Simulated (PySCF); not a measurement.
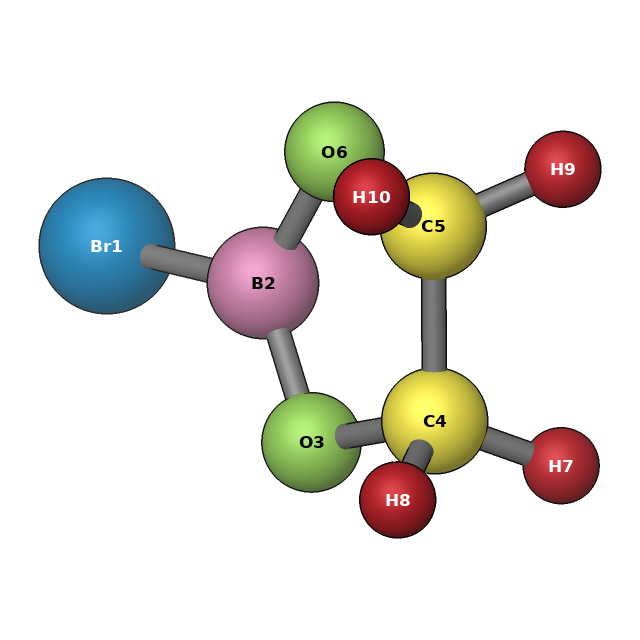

The computed structure is the end point of a PBE0-D3(BJ)/def2-SVP optimisation. No frequency run is at hand to confirm it as a minimum. Method: delta-SCF UKS SCAN, def2-TZVP on the ionised atom, pcseg-1 elsewhere, spin-free X2C (PySCF 2.14.0).

Give the core-electron binding energies (to vacuum) of B2 1s, O3 1s, C4 1s.

| atom | level | binding energy (eV) |
| --- | --- | --- |
| B2 | 1s | 198.5 |
| O3 | 1s | 539.7 |
| C4 | 1s | 293.3 |

The PySCF run behind this (10 atoms in its input) needed 18 s of wall time on one thread of Arm Neoverse V2, with a peak memory of 0.58 GiB. The host was shared with other jobs.
